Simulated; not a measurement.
## LaBi: band-structure calculation

LaBi (Cmmm, 2 atoms in the cell), computed with DFT PBE, scalar-relativistic, plane waves, PAW, no spin polarisation.

The structure was made by a generator, so it may or may not be a known phase. Figures and captions count atoms from 1; the log counts them from 0 in places.

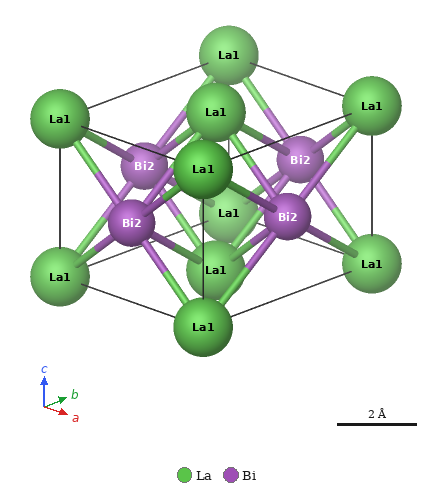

Fig. 1: The structure (ball-and-stick view of the cell 2 times as large as that of the calculation, set on its symmetry axes, seen at an oblique angle; atoms are numbered from 1 in the order of the input).

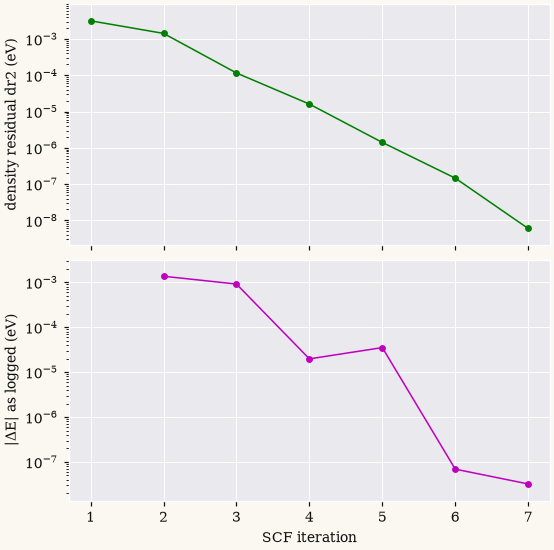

Fig. 2: Convergence of the self-consistent field: density residual dr2 and size of the energy change against the SCF iteration. The residual falls at every step.

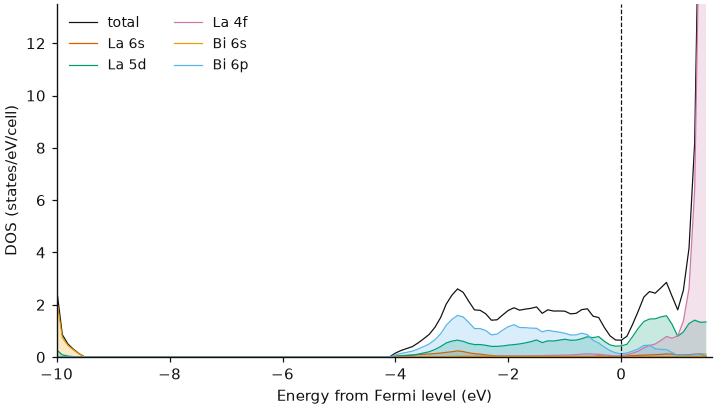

Fig. 3: Density of states (projected on Löwdin-orthogonalised atomic shells), with energies from the Fermi level. There are states at the Fermi level: a metal at this level of theory. The curves stop near 1.5 eV above the Fermi level, where the computed bands end.

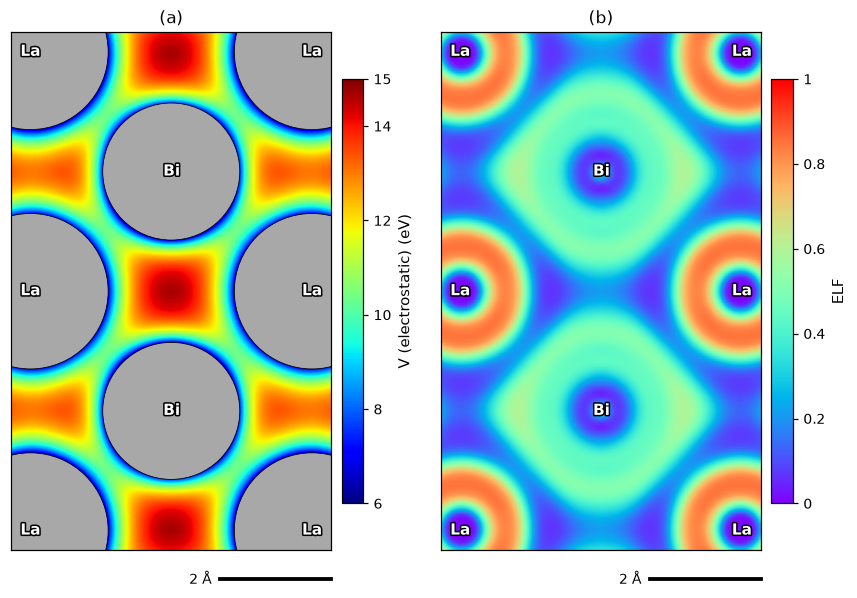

Fig. 4: (a) electrostatic potential energy of an electron; (b) ELF on the (010) plane of the conventional cell. Grey discs, where drawn, cover atomic cores. The section cuts through La and Bi sites. La–Bi (3.33 Å): the ELF peaks at about 0.50 in the valence shell of Bi, 1.3 Å from its nucleus, and drops to about 0.20 between the two atoms; no shared electron pair. The strong features right at La lie inside the PAW spheres (semicore, d or f shells) and say nothing about bonding. Outside the cores the potential energy rises away from the atoms and is highest about 2.1 Å from the nearest atoms; outside the discs it spans about 8 eV, and its zero is arbitrary. In a PAW calculation such maps are meaningful between the atoms, not at the nuclei.

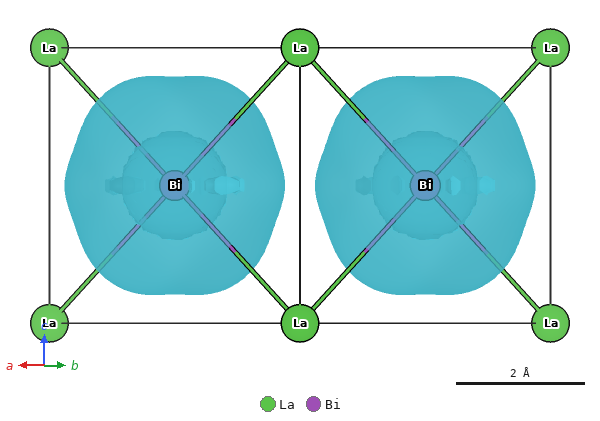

Fig. 5: Isosurface of the electron localisation function at 0.4 (cyan), seen along [110]. Only the valence region is drawn (cores and ρ < 0.01 e/Å³ removed). Sticks mark near contacts. The outline is the cell set on symmetry axes. Along the contacts the grid gives the following. La–Bi (3.33 Å): the ELF peaks at about 0.50 in the valence shell of Bi, 1.3 Å from its nucleus, and drops to about 0.20 between the two atoms (no localised pair between them). La–Bi (3.76 Å): the ELF is about 0.20 at the midpoint and 0.10 at its lowest between the atoms (a largely ionic contact).

The input and output of the run follow.

### The input
```yaml
crystal:
  lattice:
    - [2.5362344104, -3.0867908051, 0.0]
    - [2.5362344104, 3.0867908051, 0.0]
    - [0.0, 0.0, 4.311221964]
  atoms:
    - { symbol: La, position: [0.0, 0.0, 0.0] }
    - { symbol: Bi, position: [0.5, 0.5, 0.5] }
basis:
  ecutwfc: 420
kpoints:
  mp_grid: { grid: [14, 14, 12] }
  band_path:
    path:
      - [[0.0, 0.0, 0.0], [-0.5, 0.5, 0.0], [-0.41877355, 0.58122645, 0.0]]
      - [[0.41877355, 0.41877355, 0.0], [0.0, 0.0, 0.0], [0.0, 0.0, 0.5], [0.41877355, 0.41877355, 0.5]]
      - [[-0.41877355, 0.58122645, 0.5], [-0.5, 0.5, 0.5], [-0.5, 0.5, 0.0]]
      - [[0.0, 0.0, 0.0], [0.0, 0.5, 0.0], [0.0, 0.5, 0.5], [0.0, 0.0, 0.5], [-0.5, 0.5, 0.5]]
    npoints: 14
hamiltonian:
  xc: pbe
scf:
  occupations: { method: gaussian, width: 0.1 }
  n_extra_bands: 6
output:
  forces: true
  stress: true
  eigenvalues: true
  populations: true
  dos: { projected: true, de: 0.02, nscf_kmesh: { grid: [17, 17, 15] } }
  bader: true
  write_density: true
  write_potential: true
  elf: true
  volumetric_format: npy
```

Launch command:
```bash
dft run input.yaml --threads 1 --pin off --max-ram 2560MiB --backend cpu --events-out ev --progress --plain --runs-dir out
```

### Output
```
La: projections on atomic orbitals take those of the free atom [Kr 4d10] 4f0 5s2 5p6 5d1 6s2, of charge +0.00 (hamiltonian.pseudopotentials.projection_atoms); the dataset's partial waves leave at most 1.9e-5 of an orbital's norm unspanned inside its sphere
scf.n_extra_bands = 6 over 13 filled bands (N_el = 26.0): the run solves 19 bands
Engine: dft, aarch64-unknown-linux-gnu
Pseudopotentials: kind: paw
Pseudopotential: La, paw, valence charge 11, recommended cutoff 420 eV (normal), La.paw
Pseudopotential: Bi, paw, valence charge 15, recommended cutoff 420 eV (normal), Bi.paw
Functional definition: PBE
  parameter kappa = 0.804
  parameter beta = 0.06672455060314922
  exchange = pbe_x(kappa = kappa, mu = beta*pi^2/3)
  correlation = pbe_c(beta = beta)
Crystal: 2 atoms, lattice volume = 67.504 Å³
Basis set: ecut = 420 eV, 1333 PW (Γ), exchange–correlation on 54×54×60 points (8 copies of the dense FFT grid, shifted against one another)
Bands: 19, of which v1, the nominal top of the filled ones, is band 13 counted from 1 (12 counted from 0)
Symmetry: 8 space group operations
Space group: Cmmm (ITA 65), of the structure as read, at distance tolerance 4.1e-5 Å
k-points: 399 of 2352
Non-local potential: La, projectors of the file, l = 0: 3, l = 1: 2, l = 2: 2, l = 3: 3
Non-local potential: Bi, projectors of the file, l = 0: 2, l = 1: 2, l = 2: 2, l = 3: 2
PAW form: soft (Blöchl's): semilocal exchange-correlation on the pseudo side does not see the compensation charge
PAW one-centre angular grid: La, 590 points (default); XC on 64 Gauss nodes
PAW one-centre angular grid: Bi, 590 points (default); XC on 64 Gauss nodes
Initial density: superposition of atomic densities (neutral atoms: chi_scale 0, normalization atom), corrected by the library's trained network
Initial wavefunctions: pseudopotential atomic-orbital guess
Functional: x = pbe(κ = 0.804, μ = 0.2195149727645171), c = pbe(β = 0.06672455060314922)
SCF iter   1: F=—  HF=-18648.388056 eV  |F-HF|=—  |Δ(HF+E_count)|=         —  Δρ=2.43e-3  dr2=3.18e-3  ethr=1.77e-3  ⟨swp⟩=4.8  Hψ=30573  notcnv=0
preconditioner: auto → Kerker (q_TF=auto, 2.327 Å⁻¹)  [metal: Δε(μ)=0.004 eV  Ē_g=5.337 eV  σ=0.100 eV  W_gap=0.02  n_scr=16 (ndim 8)  ℏωp=12.8 eV  f_vac=0.000  D(μ)=0.81/eV (n_scr^D=2)]
SCF iter   2: F=—  HF=-18648.389414 eV  |F-HF|=—  |Δ(HF+E_count)|=   1.36e-3  Δρ=1.56e-3  dr2=1.43e-3  ethr=1.22e-5  ⟨swp⟩=2.2  Hψ=15468  notcnv=0  defer=1
SCF iter   3: F=—  HF=-18648.390326 eV  |F-HF|=—  |Δ(HF+E_count)|=   9.12e-4  Δρ=3.57e-4  dr2=1.16e-4  ethr=5.49e-6  ⟨swp⟩=2.8  Hψ=12199  notcnv=0  defer=1
SCF iter   4: F=—  HF=-18648.390306 eV  |F-HF|=—  |Δ(HF+E_count)|=   1.97e-5  Δρ=1.60e-4  dr2=1.61e-5  ethr=4.45e-7  ⟨swp⟩=2.2  Hψ=11444  notcnv=0  defer=1
SCF iter   5: F=—  HF=-18648.390341 eV  |F-HF|=—  |Δ(HF+E_count)|=   3.51e-5  Δρ=3.26e-5  dr2=1.41e-6  ethr=6.19e-8  ⟨swp⟩=2.0  Hψ=11942  notcnv=0  defer=1
SCF iter   6: F=—  HF=-18648.390341 eV  |F-HF|=—  |Δ(HF+E_count)|=   6.91e-8  Δρ=9.13e-6  dr2=1.46e-7  ethr=5.43e-9  ⟨swp⟩=2.3  Hψ=11492  notcnv=0  defer=1
SCF iter   7: F=-18648.390341 eV  HF=-18648.390341 eV  |F-HF|=3.38e-10  |Δ(HF+E_count)|=   3.24e-8  Δρ=2.73e-6  dr2=5.98e-9  ethr=3.85e-10  ⟨swp⟩=12.1  Hψ=55441  notcnv=0
SCF 1 converged in 7 iterations: F = -18648.390341 eV  dr2 = 5.98e-9
  Residual-converged pass: ⟨swp⟩=1.0  Hψ=9191  notcnv=0  max |occ|·‖R‖ = 7.1e-9 eV (tolerance 1.0e-8 eV)  dr2=5.98e-9  dr2_onsite=2.20e-10  max |Δocc| = 5.1e-10
  greatest PAW one-centre occupation: 0.987 electrons in one spin orbital (limit 2), on the Bi atom at site 1 (counted from 0), in its partial waves of l = 2
NSCF: frozen V_eff on 158 k-points
NSCF: frozen V_eff on 648 k-points
SCF converged after 7 iterations
Free energy (F): -18648.390341 eV
Harris-Foulkes:  -18648.390341 eV  (|F-HF|=3.38e-10)
Internal energy: -18648.386250 eV  (E = F + TS)
E sigma→0 (E₀):  -18648.388296 eV
Entropy (-TS):   -0.004091 eV (-2.045 meV/atom)
Fermi energy:    11.477965 eV
--- Per-component energies (eV) ---
  E_band       = -122.326245
  E_kinetic    = 495.209758
  E_local      = -1830.030679  (includes V_loc(G=0)·N_el)
  E_nonlocal   = 654.042948
  E_hartree    = 600.198188
  E_xc         = -289.950374
  E_vxc        = -291.206501  (∫ρ·V_xc dr)
  E_paw        = -16080.702374  (= ΣΔE_a)
  E_vpaw       = -350.738161  (= ΣTr[D̂ρ^β])
  E_aug_tail   = -0.000439  (compensation charges beyond the density's cutoff)
  E_ewald      = -2197.153278
  E_smearing   = -0.004091  (= −TS)
  E_closure    = 0.000000  (closes the sum)
  Σ components = -18648.390341   (vs F -18648.390341, Δ=0.00e0)
--- Forces (eV/Å), atoms counted from 1 ---
  atom   1  La     0.00000000     0.00000000     0.00000000
  atom   2  Bi    -0.00000000     0.00000000     0.00000000
  max |Σ_I F_I| component: 2.52e-29 eV/Å
--- Stress (GPa, compression-positive) ---
        0.005084       0.000000       0.000000
        0.000000      -0.009624       0.000000
        0.000000       0.000000       0.000030
  P = ⅓ Tr σ = -0.0015 GPa (-0.015 kbar)
--- Band table (eV; the first three rows and the last of 399) ---
  k-point 0: bands = ["-21.6591", "-10.7299", "-10.7112", "-10.6954", "-10.6739", "-10.6430", "-5.2868", "-5.2294", "-5.1227", "0.3386", "10.7668", "11.0872", "11.1165", "11.7550", "11.9139", "12.9384", "13.0142", "13.0917", "13.1137"]
  k-point 1: bands = ["-21.6582", "-10.7296", "-10.7112", "-10.6958", "-10.6754", "-10.6423", "-5.3121", "-5.2239", "-5.1214", "0.3940", "10.2304", "11.1071", "11.4446", "11.6077", "11.9290", "12.9298", "13.0129", "13.0863", "13.1155"]
  k-point 2: bands = ["-21.6556", "-10.7286", "-10.7110", "-10.6967", "-10.6793", "-10.6406", "-5.3796", "-5.2087", "-5.1176", "0.5477", "9.4243", "11.1634", "11.2530", "11.8433", "11.9686", "12.9044", "13.0057", "13.0780", "13.1205"]
  k-point 398: bands = ["-21.5839", "-10.7435", "-10.7214", "-10.7098", "-10.6526", "-10.6236", "-5.5485", "-5.4164", "-5.3855", "1.9435", "7.8131", "8.0767", "8.2763", "12.9248", "12.9734", "12.9852", "13.1644", "13.1869", "13.1951"]
--- Löwdin populations: 2 sites ---
  site symbol       q [e]
     0     La     10.7310
     1     Bi     15.2287
  spilling = 0.001549 (of n_electrons = 26.000000)
--- Bader charges: 2 sites ---
  site symbol  charge [e]  shift [e]
     0     La      1.2271     0.0000
     1     Bi     -1.2271     0.0000
  estimated error of the sums over rays = 4.3e-4 e
```

### File bader_charges.tsv
```
# site	symbol	x_ang	y_ang	z_ang	partial_charge_e	electrons	volume_ang3	relative_density_drop	shared_charge_e	partial_wave_shift_e
# quadrature_error_electrons = 4.3e-4
0	La	0.0000	0.0000	0.0000	1.22713	55.77287	26.89	-	1.22713	0.00000
1	Bi	2.5362	0.0000	2.1556	-1.22713	84.22713	40.61	-	-1.22713	0.00000
```

### File populations.tsv
```
# site	symbol	l	j	q
# orbitals = lowdin
# n_electrons = 26.000000
# spilling = 0.001549
# projection_atom_La: [Kr 4d10] 4f0 5s2 5p6 5d1 6s2
0	La	0_5S	-	1.953234
0	La	0_6S	-	0.461069
0	La	1_5P	-	5.963351
0	La	2_5D	-	2.160898
0	La	3_4F	-	0.192491
1	Bi	0_6S	-	1.717367
1	Bi	1_6P	-	3.520390
1	Bi	2_5D	-	9.990931
```

### Key numbers

```csv
quantity,value
outcome,converged
space group (tolerance 0.01 Å),Cmmm (65)
electrons treated,26
free energy,−18648.3903 eV
Fermi energy,11.478 eV
gap on the k-point mesh,none (metallic)
pressure,0.00 GPa
largest force (length of the vector),under 0.001 eV/Å
hardware,"1 thread of Arm Neoverse V2, 24 GiB of memory available, shared host"
wall time,72 s
peak memory,0.81 GiB
```

### Remarks

Spin–orbit coupling is left out, which matters for Bi.
